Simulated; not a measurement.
# Geometry relaxation of ThRh₂Si₂ (part 1 of 2)

ThRh₂Si₂ (I4/mmm, 5 atoms in the cell), computed with DFT PBE, scalar-relativistic, plane waves, PAW, no spin polarisation.

Figures and captions count atoms from 1; the log counts them from 0 in places.

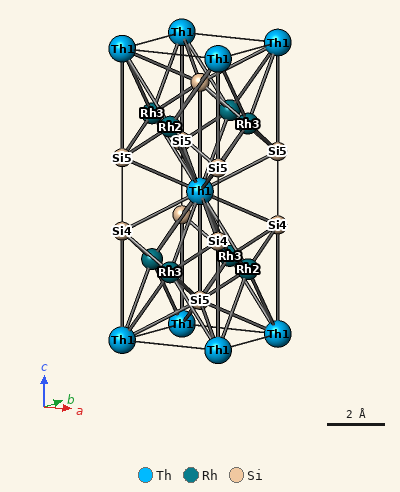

**Figure 1.** The input geometry (ball-and-stick view of the cell 2 times as large as that of the calculation, set on its symmetry axes, seen at an oblique angle; atoms are numbered from 1 in the order of the input).

## Results in brief

```csv
quantity,value
outcome,converged
space group (tolerance 0.01 Å),I4/mmm (139)
electrons treated,54
free energy,−27316.4891 eV
Fermi energy,17.043 eV
gap on the k-point mesh,none (metallic)
pressure,5.05 GPa
final volume,83.75 Å³
largest force (length of the vector) at the end,0.011 eV/Å
final cell,"a = 5.800 Å, b = 5.800 Å, c = 5.800 Å, α = 138.82°, β = 138.82°, γ = 59.65°"
hardware,"8 threads of Arm Neoverse V2, 24 GiB of memory available, shared host"
wall time,6 s (CPU time 42 s)
peak memory,0.6 GiB
```

## Remarks

Spin–orbit coupling is left out, which matters for Th. The cell is under a pressure of 5.1 GPa at this level, so it is not at its equilibrium volume.

## Input file
```yaml
crystal:
  lattice:
    - [-1.9995863984, 1.9995863984, 5.2365406176]
    - [1.9995863984, -1.9995863984, 5.2365406176]
    - [1.9995863984, 1.9995863984, -5.2365406176]
  atoms:
    - { symbol: Th, position: [0.0, 0.0, 0.0] }
    - { symbol: Rh, position: [0.75, 0.25, 0.5] }
    - { symbol: Rh, position: [0.25, 0.75, 0.5] }
    - { symbol: Si, position: [0.374, 0.374, 0.0] }
    - { symbol: Si, position: [0.626, 0.626, 0.0] }
basis:
  ecutwfc: 420
  ecutrho_ratio: 4
kpoints:
  mp_grid: { grid: [8, 8, 8] }
hamiltonian:
  xc: pbe
scf:
  occupations: { method: gaussian, width: 0.05 }
output:
  forces: true
  stress: true
  eigenvalues: true
relax:
  f_tol: 0.015
  max_steps: 40
  cell: { stress_tol: 0.15, fix: [volume] }
```

Launch command:
```bash
dft run input.yaml --threads 8 --pin off --max-ram 12288MiB --backend cpu --events-out ev --progress --plain --runs-dir out
```

## Output
```
basis.fft_grid_basis auto: the FFT boxes are laid along the combinations [[1, 0, 1], [0, 1, 1], [0, 0, 1]] of the cell's own vectors, 3.999, 3.999 and 5.951 Å long. The dense box has 27×27×40 points. Along the cell's own vectors, as sized, it would have 40×40×40, 2.19 times as many. Of the 16 symmetry operations that the crystal satisfies within crystal.symmetry.tolerance (time reversal apart; of a slab, those that keep its plane) the dense box along the cell's own vectors carries 16, and the one as laid loses 12 of those. basis.fft_grid_basis: typed keeps the cell's own vectors: state it where this run's energies or levels are differenced outside the engine with another run's, or held beside a run that keeps those vectors.
Engine: dft, aarch64-unknown-linux-gnu
Pseudopotentials: kind: paw
Pseudopotential: Th, paw, valence charge 12, recommended cutoff 420 eV (normal), Th.paw
Pseudopotential: Rh, paw, valence charge 17, recommended cutoff 420 eV (normal), Rh.paw
Pseudopotential: Si, paw, valence charge 4, recommended cutoff 420 eV (normal), Si.paw
Functional definition: PBE
  parameter kappa = 0.804
  parameter beta = 0.06672455060314922
  exchange = pbe_x(kappa = kappa, mu = beta*pi^2/3)
  correlation = pbe_c(beta = beta)
Crystal: 5 atoms, lattice volume = 83.750 Å³
Basis set: ecut = 420 eV, 1637 PW (Γ), FFT grids on a1+a3, a2+a3, a3, exchange–correlation on 54×54×80 points (8 copies of the dense FFT grid, shifted against one another)
Bands: 33, of which v1, the nominal top of the filled ones, is band 27 counted from 1 (26 counted from 0)
Symmetry: 16 space group operations
Space group: I4/mmm (ITA 139), of the structure as read, at distance tolerance 4.4e-5 Å
k-points: 59 of 512
Non-local potential: Th, projectors of the file, l = 0: 3, l = 1: 2, l = 2: 2, l = 3: 3
Non-local potential: Rh, projectors of the file, l = 0: 3, l = 1: 2, l = 2: 2, l = 3: 1
Non-local potential: Si, projectors of the file, l = 0: 2, l = 1: 2, l = 2: 2
PAW form: soft (Blöchl's): semilocal exchange-correlation on the pseudo side does not see the compensation charge
PAW one-centre angular grid: Th, 590 points (default); XC on 64 Gauss nodes
PAW one-centre angular grid: Rh, 590 points (default); XC on 64 Gauss nodes
PAW one-centre angular grid: Si, 110 points (default); XC on 64 Gauss nodes
Initial density: superposition of atomic densities (neutral atoms: chi_scale 0, normalization atom), corrected by the library's trained network
Initial wavefunctions: pseudopotential atomic-orbital guess
Functional: x = pbe(κ = 0.804, μ = 0.2195149727645171), c = pbe(β = 0.06672455060314922)
SCF iter   1: F=—  HF=-27316.348038 eV  |F-HF|=—  |Δ(HF+E_count)|=         —  Δρ=4.13e-3  dr2=1.08e-2  ethr=1.77e-3  ⟨swp⟩=5.9  Hψ=7524  notcnv=0
preconditioner: auto → Kerker (q_TF=auto, 2.536 Å⁻¹)  [metal: Δε(μ)=0.012 eV  Ē_g=7.789 eV  σ=0.050 eV  W_gap=0.14  n_scr=32 (ndim 8)  ℏωp=24.3 eV  f_vac=0.000  D(μ)=2.48/eV (n_scr^D=14)]
SCF iter   2: F=—  HF=-27316.348135 eV  |F-HF|=—  |Δ(HF+E_count)|=   9.75e-5  Δρ=2.00e-3  dr2=3.69e-3  ethr=2.00e-5  ⟨swp⟩=2.2  Hψ=3302  notcnv=0  defer=2
SCF iter   3: F=—  HF=-27316.347424 eV  |F-HF|=—  |Δ(HF+E_count)|=   7.11e-4  Δρ=6.26e-4  dr2=4.99e-4  ethr=6.83e-6  ⟨swp⟩=2.0  Hψ=2728  notcnv=0  defer=3
SCF iter   4: F=—  HF=-27316.347290 eV  |F-HF|=—  |Δ(HF+E_count)|=   1.35e-4  Δρ=1.60e-4  dr2=4.63e-5  ethr=9.23e-7  ⟨swp⟩=2.0  Hψ=2694  notcnv=0  defer=3
SCF iter   5: F=—  HF=-27316.347256 eV  |F-HF|=—  |Δ(HF+E_count)|=   3.41e-5  Δρ=5.52e-5  dr2=3.68e-6  ethr=8.57e-8  ⟨swp⟩=2.0  Hψ=2737  notcnv=0  defer=3
SCF iter   6: F=-27316.347255 eV  HF=-27316.347255 eV  |F-HF|=5.41e-8  |Δ(HF+E_count)|=   2.64e-7  Δρ=9.76e-6  dr2=8.88e-8  ethr=1.85e-10  ⟨swp⟩=8.3  Hψ=9474  notcnv=0
SCF 1 converged in 6 iterations: F = -27316.347255 eV  dr2 = 8.88e-8
  greatest PAW one-centre occupation: 1.000 electrons in one spin orbital (limit 2), on the Rh atom at site 2 (counted from 0), in its partial waves of l = 0
relax step   1: F+E_penalty+E_count = -27316.34725519 eV  Δ(F+E_penalty+E_count) = +0.000e0 eV  max|allowed force component| = 7.253e-1 eV/Å  Δτ_max = 0.0000 Å  P = +6.998 GPa  Ω = 83.750 Å³  fix = [volume]  reactions: volume +6.998 GPa  (6 SCF iters, dr2 threshold 1.00e-7 eV, accepted)
Basis set: ecut = 420 eV, 1669 PW (Γ), FFT grids on a1+a3, a2+a3, a3, exchange–correlation on 54×54×80 points (8 copies of the dense FFT grid, shifted against one another)
Initial density: handed on by an earlier stage of this run
Initial wavefunctions: those handed on with the density
iter 1 solved again at ethr=3.09e-5 eV; its pass at ethr=3.10e-3 eV (dr2=1.67e-2 eV) is discarded
SCF iter   1: F=—  HF=-27316.473121 eV  |F-HF|=—  |Δ(HF+E_count)|=         —  Δρ=5.38e-3  dr2=1.66e-2  ethr=3.09e-5  ⟨swp⟩=1.8  Hψ=12189  notcnv=0
preconditioner: auto → Kerker (q_TF=auto, 2.536 Å⁻¹)  [metal: Δε(μ)=0.021 eV  Ē_g=7.833 eV  σ=0.050 eV  W_gap=0.22  n_scr=32 (ndim 8)  ℏωp=24.3 eV  f_vac=0.000  D(μ)=4.08/eV (n_scr^D=32)]
SCF iter   2: F=—  HF=-27316.470069 eV  |F-HF|=—  |Δ(HF+E_count)|=   3.05e-3  Δρ=3.01e-3  dr2=6.24e-3  ethr=3.07e-5  ⟨swp⟩=1.1  Hψ=1950  notcnv=0
SCF iter   3: F=—  HF=-27316.468225 eV  |F-HF|=—  |Δ(HF+E_count)|=   1.84e-3  Δρ=3.00e-4  dr2=8.52e-5  ethr=1.16e-5  ⟨swp⟩=2.0  Hψ=2813  notcnv=0
SCF iter   4: F=—  HF=-27316.468186 eV  |F-HF|=—  |Δ(HF+E_count)|=   3.87e-5  Δρ=1.10e-4  dr2=7.05e-6  ethr=1.58e-7  ⟨swp⟩=2.0  Hψ=2828  notcnv=0
SCF iter   5: F=—  HF=-27316.468187 eV  |F-HF|=—  |Δ(HF+E_count)|=   6.30e-7  Δρ=2.41e-5  dr2=5.53e-7  ethr=1.31e-8  ⟨swp⟩=2.2  Hψ=2685  notcnv=0
SCF iter   6: F=-27316.468187 eV  HF=-27316.468187 eV  |F-HF|=1.48e-8  |Δ(HF+E_count)|=   2.87e-8  Δρ=5.91e-6  dr2=4.16e-8  ethr=9.26e-10  ⟨swp⟩=5.7  Hψ=7855  notcnv=0
the search or the solves at the SCF's close seem to have found levels that the self-consistency loop had missed (the run counts 1). By its estimate they hold under 1e-12 electrons; where the run keeps them, the occupations were computed again with them
SCF 2 converged in 6 iterations: F = -27316.468187 eV  dr2 = 4.16e-8
relax step   2: F+E_penalty+E_count = -27316.46818689 eV  Δ(F+E_penalty+E_count) = -1.209e-1 eV  max|allowed force component| = 5.908e-1 eV/Å  Δτ_max = 0.0239 Å  P = +5.778 GPa  Ω = 83.750 Å³  energy of the carried Pulay correction = +8.185e-16 eV  fix = [volume]  reactions: volume +5.778 GPa  (6 SCF iters, dr2 threshold 5.00e-7 eV, accepted)
Basis set: ecut = 420 eV, 1677 PW (Γ), FFT grids on a1+a3, a2+a3, a3, exchange–correlation on 54×54×80 points (8 copies of the dense FFT grid, shifted against one another)
iter 1 solved again at ethr=1.92e-5 eV; its pass at ethr=3.10e-3 eV (dr2=1.04e-2 eV) is discarded
SCF iter   1: F=—  HF=-27316.489130 eV  |F-HF|=—  |Δ(HF+E_count)|=         —  Δρ=2.52e-3  dr2=1.06e-2  ethr=1.92e-5  ⟨swp⟩=2.1  Hψ=9461  notcnv=0
preconditioner: auto → Kerker (q_TF=auto, 2.536 Å⁻¹)  [metal: Δε(μ)=0.025 eV  Ē_g=7.794 eV  σ=0.050 eV  W_gap=0.27  n_scr=32 (ndim 8)  ℏωp=24.3 eV  f_vac=0.000  D(μ)=3.42/eV (n_scr^D=32)]
SCF iter   2: F=—  HF=-27316.487649 eV  |F-HF|=—  |Δ(HF+E_count)|=   1.48e-3  Δρ=1.48e-3  dr2=4.35e-3  ethr=1.92e-5  ⟨swp⟩=1.0  Hψ=1949  notcnv=0
SCF iter   3: F=—  HF=-27316.486594 eV  |F-HF|=—  |Δ(HF+E_count)|=   1.06e-3  Δρ=2.04e-4  dr2=4.56e-5  ethr=8.06e-6  ⟨swp⟩=2.0  Hψ=2822  notcnv=0
SCF iter   4: F=—  HF=-27316.486593 eV  |F-HF|=—  |Δ(HF+E_count)|=   1.21e-6  Δρ=7.27e-5  dr2=4.04e-6  ethr=8.44e-8  ⟨swp⟩=2.3  Hψ=2470  notcnv=0
iter 5 did not close the SCF: its close was put off for the readings that it lacked (scf_convergence_deferred on its scf_iter line)
SCF iter   5: F=-27316.486591 eV  HF=-27316.486592 eV  |F-HF|=2.38e-7  |Δ(HF+E_count)|=   9.02e-7  Δρ=1.45e-5  dr2=3.36e-7  ethr=7.48e-9  ⟨swp⟩=2.1  Hψ=2793  notcnv=0
SCF iter   6: F=-27316.486592 eV  HF=-27316.486592 eV  |F-HF|=5.53e-9  |Δ(HF+E_count)|=   6.01e-8  Δρ=4.10e-6  dr2=1.17e-8  ethr=6.23e-10  ⟨swp⟩=4.1  Hψ=7499  notcnv=0
SCF 3 converged in 6 iterations: F = -27316.486592 eV  dr2 = 1.17e-8
relax step   3: F+E_penalty+E_count = -27316.48659163 eV  Δ(F+E_penalty+E_count) = -1.840e-2 eV  max|allowed force component| = 1.756e-1 eV/Å  Δτ_max = 0.0423 Å  P = +4.884 GPa  Ω = 83.750 Å³  energy of the carried Pulay correction = +6.503e-16 eV  fix = [volume]  reactions: volume +4.884 GPa  (6 SCF iters, dr2 threshold 5.00e-7 eV, accepted)
Basis set: ecut = 420 eV, 1653 PW (Γ), FFT grids on a1+a3, a2+a3, a3, exchange–correlation on 54×54×80 points (8 copies of the dense FFT grid, shifted against one another)
iter 1 solved again at ethr=1.30e-6 eV; its pass at ethr=3.10e-3 eV (dr2=7.01e-4 eV) is discarded
SCF iter   1: F=—  HF=-27316.489070 eV  |F-HF|=—  |Δ(HF+E_count)|=         —  Δρ=7.55e-4  dr2=6.69e-4  ethr=1.30e-6  ⟨swp⟩=2.4  Hψ=10370  notcnv=0
preconditioner: auto → Kerker (q_TF=auto, 2.536 Å⁻¹)  [metal: Δε(μ)=0.040 eV  Ē_g=7.807 eV  σ=0.050 eV  W_gap=0.40  n_scr=32 (ndim 8)  ℏωp=24.3 eV  f_vac=0.000  D(μ)=3.23/eV (n_scr^D=32)]
SCF iter   2: F=—  HF=-27316.488930 eV  |F-HF|=—  |Δ(HF+E_count)|=   1.41e-4  Δρ=4.36e-4  dr2=2.70e-4  ethr=1.24e-6  ⟨swp⟩=1.3  Hψ=2013  notcnv=0
SCF iter   3: F=—  HF=-27316.488841 eV  |F-HF|=—  |Δ(HF+E_count)|=   8.91e-5  Δρ=6.63e-5  dr2=6.60e-6  ethr=5.00e-7  ⟨swp⟩=2.0  Hψ=2818  notcnv=0
SCF iter   4: F=—  HF=-27316.488838 eV  |F-HF|=—  |Δ(HF+E_count)|=   2.08e-6  Δρ=1.88e-5  dr2=5.87e-7  ethr=1.22e-8  ⟨swp⟩=2.0  Hψ=2829  notcnv=0
iter 5 did not close the SCF: its close was put off for the readings that it lacked (scf_convergence_deferred on its scf_iter line)
SCF iter   5: F=-27316.488838 eV  HF=-27316.488838 eV  |F-HF|=1.22e-8  |Δ(HF+E_count)|=   1.00e-7  Δρ=5.02e-6  dr2=2.40e-8  ethr=1.09e-9  ⟨swp⟩=2.0  Hψ=2757  notcnv=0
SCF iter   6: F=-27316.488838 eV  HF=-27316.488838 eV  |F-HF|=9.57e-10  |Δ(HF+E_count)|=   5.40e-9  Δρ=1.08e-6  dr2=1.42e-9  ethr=4.45e-11  ⟨swp⟩=2.3  Hψ=5820  notcnv=0
SCF 4 converged in 6 iterations: F = -27316.488838 eV  dr2 = 1.42e-9
relax step   4: F+E_penalty+E_count = -27316.48883838 eV  Δ(F+E_penalty+E_count) = -2.247e-3 eV  max|allowed force component| = 1.093e-2 eV/Å  Δτ_max = 0.0092 Å  P = +5.048 GPa  Ω = 83.750 Å³  energy of the carried Pulay correction = +3.027e-16 eV  fix = [volume]  reactions: volume +5.048 GPa  (6 SCF iters, dr2 threshold 5.00e-7 eV, accepted)
Basis set: ecut = 420 eV, 1653 PW (Γ), FFT grids on a1+a3, a2+a3, a3, exchange–correlation on 60×60×80 points (8 copies of the dense FFT grid, shifted against one another)
Initial wavefunctions: pseudopotential atomic-orbital guess (no wavefunctions were taken with the density)
iter 1 solved again at ethr=4.82e-7 eV; its pass at ethr=3.10e-3 eV (dr2=2.61e-4 eV) is discarded
SCF iter   1: F=—  HF=-27316.488881 eV  |F-HF|=—  |Δ(HF+E_count)|=         —  Δρ=2.94e-4  dr2=2.16e-6  ethr=4.82e-7  ⟨swp⟩=3.0  Hψ=12455  notcnv=0
preconditioner: auto → Kerker (q_TF=auto, 2.536 Å⁻¹)  [metal: Δε(μ)=0.038 eV  Ē_g=7.805 eV  σ=0.050 eV  W_gap=0.38  n_scr=32 (ndim 8)  ℏωp=24.3 eV  f_vac=0.000  D(μ)=3.23/eV (n_scr^D=32)]
SCF iter   2: F=—  HF=-27316.489007 eV  |F-HF|=—  |Δ(HF+E_count)|=   1.26e-4  Δρ=1.48e-4  dr2=4.94e-7  ethr=4.00e-9  ⟨swp⟩=2.3  Hψ=3170  notcnv=0
SCF iter   3: F=—  HF=-27316.489053 eV  |F-HF|=—  |Δ(HF+E_count)|=   4.58e-5  Δρ=8.95e-6  dr2=4.98e-9  ethr=9.15e-10  ⟨swp⟩=2.2  Hψ=3284  notcnv=0
iter 4 did not close the SCF: its close was put off for the readings that it lacked (scf_convergence_deferred on its scf_iter line)
SCF iter   4: F=-27316.489053 eV  HF=-27316.489053 eV  |F-HF|=5.82e-11  |Δ(HF+E_count)|=   1.37e-7  Δρ=5.29e-7  dr2=1.60e-10  ethr=9.23e-12  ⟨swp⟩=2.5  Hψ=3502  notcnv=0
iter 5 did not close the SCF: its close was put off for the readings that it lacked (scf_convergence_deferred on its scf_iter line)
SCF iter   5: F=-27316.489053 eV  HF=-27316.489053 eV  |F-HF|=7.28e-12  |Δ(HF+E_count)|=  1.82e-11  Δρ=1.45e-7  dr2=2.00e-11  ethr=1.00e-12  ⟨swp⟩=1.0  Hψ=1948  notcnv=0
SCF iter   6: F=-27316.489053 eV  HF=-27316.489053 eV  |F-HF|=7.28e-12  |Δ(HF+E_count)|=  3.64e-12  Δρ=4.68e-8  dr2=3.18e-12  ethr=1.00e-12  ⟨swp⟩=2.5  Hψ=5509  notcnv=0
SCF 5 converged in 6 iterations: F = -27316.489053 eV  dr2 = 3.18e-12
relax step   5: F+E_penalty+E_count = -27316.48905294 eV  Δ(F+E_penalty+E_count) = -2.146e-4 eV  max|allowed force component| = 1.080e-2 eV/Å  Δτ_max = 0.0000 Å  P = +5.050 GPa  Ω = 83.750 Å³  fix = [volume]  reactions: volume +5.050 GPa  stress off target by 9.73e-2 GPa on what of the cell is left free  SCF on the basis re-selected at this cell (its energy is not comparable with the rows above)  (6 SCF iters)
```
